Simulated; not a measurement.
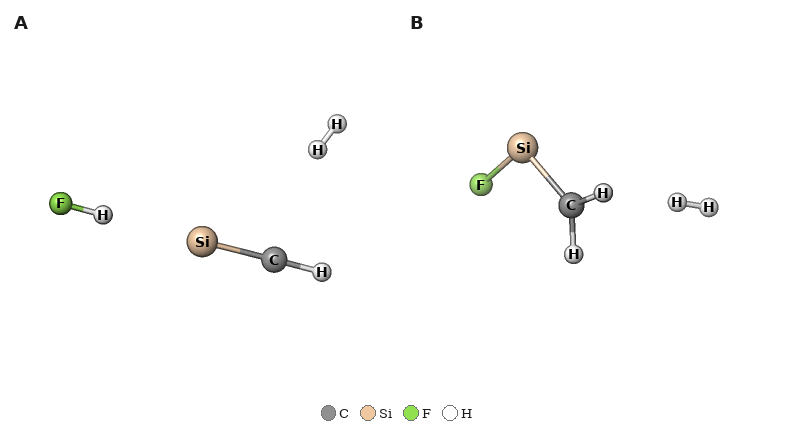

2 stationary structures of one formula. Charge −1, singlet. Geometries: PBE0-D4/def2-TZVPD. Electronic energies: PBE0-D4/def2-TZVPD, without zero-point energy. No frequency run is at hand to confirm each as a minimum. Each is one conformer, not always the lowest.

Which is lowest in energy, and by how much?

B is lowest (C1); A lies 55.0 kcal/mol above it (Cs).

Give E(B) − E(A) in kcal/mol at these levels too: B3LYP-D4/def2-TZVPPD; PBE0-D4/def2-TZVPD; PBE-D4/def2-TZVPPD; ωB97M-V/def2-TZVPPD; r2SCAN-D4/def2-TZVPPD; PBE0-D4/def2-TZVPPD; RHF-CCSD(T) (frozen core)/def2-TZVPPD.

```json
{"level": "B3LYP-D4/def2-TZVPPD", "E(B) − E(A) (kcal/mol)": "−54.5"}
{"level": "PBE0-D4/def2-TZVPD", "E(B) − E(A) (kcal/mol)": "−55.0"}
{"level": "PBE-D4/def2-TZVPPD", "E(B) − E(A) (kcal/mol)": "−50.8"}
{"level": "ωB97M-V/def2-TZVPPD", "E(B) − E(A) (kcal/mol)": "−56.4"}
{"level": "r2SCAN-D4/def2-TZVPPD", "E(B) − E(A) (kcal/mol)": "−54.2"}
{"level": "PBE0-D4/def2-TZVPPD", "E(B) − E(A) (kcal/mol)": "−54.4"}
{"level": "RHF-CCSD(T) (frozen core)/def2-TZVPPD", "E(B) − E(A) (kcal/mol)": "−49.9"}
```

Cost: 14 timed runs behind this (inputs of 7 atoms) took 1.8 to 51 s of wall time each (median 4 s), on 2 threads of Arm Neoverse V1. For example: PBE-D4/def2-TZVPPD (2 runs), 1.8 to 2 s each; CCSD(T)/def2-TZVPPD (2 runs), 50 to 51 s each. Each time covers all that its run computed. The hosts were shared, so the times are rough. The program was a development build.
